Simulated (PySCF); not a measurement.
**Single-point calculation of CH$_{7}$NO$_{2}$Si$_{2}$**

CH$_{7}$NO$_{2}$Si$_{2}$, SMILES N[SiH2]C(=O)O[SiH3], computed with PBE0/def2-SVP single-point energy, IEF-PCM chloroform (PySCF 2.14.0).

The geometry comes from this level: GFN2-xTB.

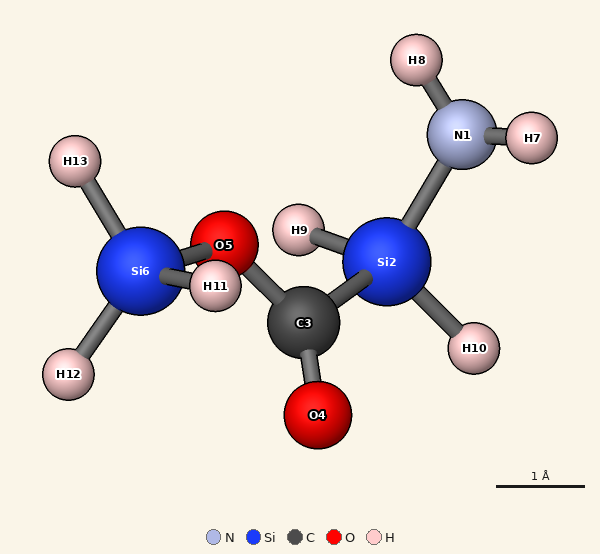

Fig. 1: The structure (ball-and-stick view, seen at a tilt; atoms are numbered from 1 in the order of the input). Bond lengths as drawn: C–O 1.21 to 1.34 Å, C–Si 1.92 Å, H–N 1.01 Å, H–Si 1.46 Å, N–Si 1.72 Å and O–Si 1.66 Å.

**Input file**
```
{"job": {"xc": "PBE0", "basis": "def2-SVP", "solvent": "chloroform", "kind": "sp"}, "charge": 0, "multiplicity": 1}
N     -2.266254     1.062610    -0.472240
Si    -1.771249    -0.436430     0.216003
C      0.083318    -0.815880    -0.123420
O      0.554262    -1.734210    -0.746870
O      0.868201     0.132797     0.402470
Si     2.522035     0.097338     0.245974
H     -2.306252     1.156255    -1.475475
H     -1.932349     1.921838    -0.064154
H     -1.916148    -0.288916     1.661606
H     -2.577302    -1.477693    -0.409126
H      2.871297     0.175478    -1.167921
H      3.041494    -1.111674     0.872027
H      2.826477     1.317234     0.981729
```

The first line tells a small driver script what to run in PySCF; the rest is the geometry in Å.

Hardware: 1 CPU thread, shared host.

Launch command:
```bash
OMP_NUM_THREADS=1 python <driver script> task.json out
```

**What the program printed**
```
coarse grid: 11912 points
cycle   1  E = -825.3971565914  dE =  6.906e-01  |g| = 9.265e-01  |ddm| = 3.586e+00
cycle   2  E = -825.1007306764  dE =  2.964e-01  |g| = 1.540e+00  |ddm| = 1.776e+00
cycle   3  E = -825.5535848322  dE = -4.529e-01  |g| = 2.168e-01  |ddm| = 1.189e+00
cycle   4  E = -825.5616976984  dE = -8.113e-03  |g| = 8.035e-02  |ddm| = 2.062e-01
cycle   5  E = -825.5628697024  dE = -1.172e-03  |g| = 1.338e-02  |ddm| = 6.109e-02
cycle   6  E = -825.5629099629  dE = -4.026e-05  |g| = 3.826e-03  |ddm| = 1.599e-02
cycle   7  E = -825.5629128938  dE = -2.931e-06  |g| = 1.155e-03  |ddm| = 3.570e-03
final grid: 106072 points
cycle   8  E = -825.6736094711  dE = -5.707e-07  |g| = 1.160e-02  |ddm| = 1.969e-02
cycle   9  E = -825.6735712220  dE =  3.825e-05  |g| = 1.831e-02  |ddm| = 2.098e-02
cycle  10  E = -825.6736348000  dE = -6.358e-05  |g| = 1.856e-03  |ddm| = 1.301e-02
cycle  11  E = -825.6736354632  dE = -6.631e-07  |g| = 1.164e-04  |ddm| = 1.338e-03
cycle  12  E = -825.6736354650  dE = -1.837e-09  |g| = 8.204e-05  |ddm| = 1.760e-04
cycle  13  E = -825.6736354664  dE = -1.433e-09  |g| = 1.911e-05  |ddm| = 8.012e-05
cycle  14  E = -825.6736354665  dE = -8.208e-11  |g| = 2.282e-06  |ddm| = 1.888e-05
```

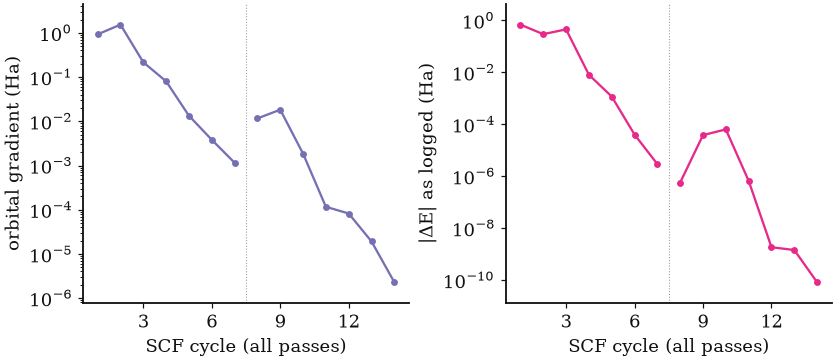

Fig. 2: Convergence of the self-consistent field: orbital gradient and size of the energy change against the SCF cycle. The dotted line marks the change from a coarse to the final integration grid. The first 7 cycles use a coarse grid, the final grid takes over at cycle 8, and the field converges after 14 cycles in all.

```
converged SCF energy = -825.6736354665
```

**Summary**

| quantity | value |
| --- | --- |
| outcome | converged |
| total energy | −825.673635 hartree |
| HOMO | −7.06 eV |
| LUMO | −0.70 eV |
| dipole moment | 2.62 D |
| wall time | 5.3 s |
| peak memory | 0.6 GiB |

Hardware used: one thread of Arm Neoverse V1. The machine was shared with other jobs.
